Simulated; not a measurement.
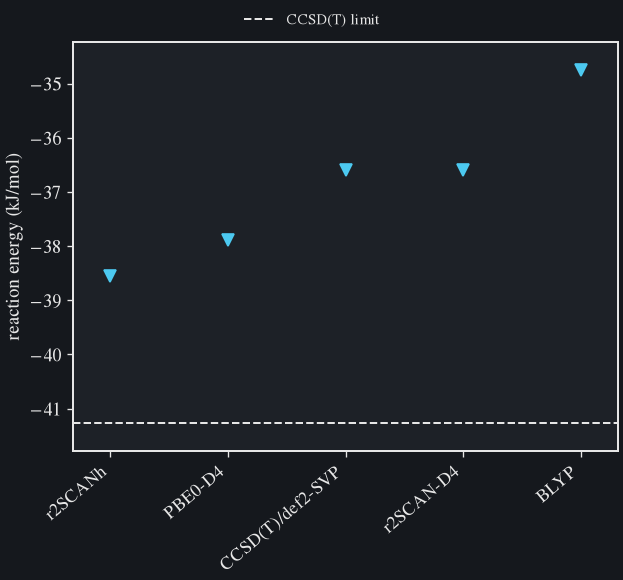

Electronic reaction energy of CH₃AlF₂S (C[S][Al]([F])[F]) + HI (I) → AlIF₂ ([F][Al]([F])[I]) + CH₄S (CS) (SMILES in brackets) at several levels (functionals in def2-TZVPP unless a basis is named), isolated molecules at PBE0-D4 triple-zeta geometries, minima by their frequencies, no zero-point or thermal terms. The line is frozen-core CCSD(T) at the basis limit (MP2 extrapolated from triple and quadruple zeta, plus CCSD(T) less MP2 in a smaller set). No dispersion term is added to r2SCANh and BLYP. The distance of CCSD(T)/def2-SVP to the limit includes basis error. Core potentials past Kr.

> What do zero-point energy and temperature add?

Zero-point change 5.9 kJ/mol; at 298.15 K and 1 bar the CCSD(T) limit plus thermal terms gives an enthalpy of reaction of −37.9 and a free energy of −39.2 kJ/mol (harmonic PBE0-D4 modes, ideal gas).

> Give the values.

```tsv
level	kJ/mol	less CCSD(T) limit
r2SCANh	−38.6	2.7
PBE0-D4	−37.9	3.4
CCSD(T)/def2-SVP	−36.6	4.7
r2SCAN-D4	−36.6	4.7
BLYP	−34.7	6.5
CCSD(T) limit	−41.3	0.0
```

Known limits of this run: outer-core shells are correlated without core-valence functions, which makes the correlated values less sure; spin-orbit coupling is left out, and with I it can shift these values; one conformer of each flexible molecule.
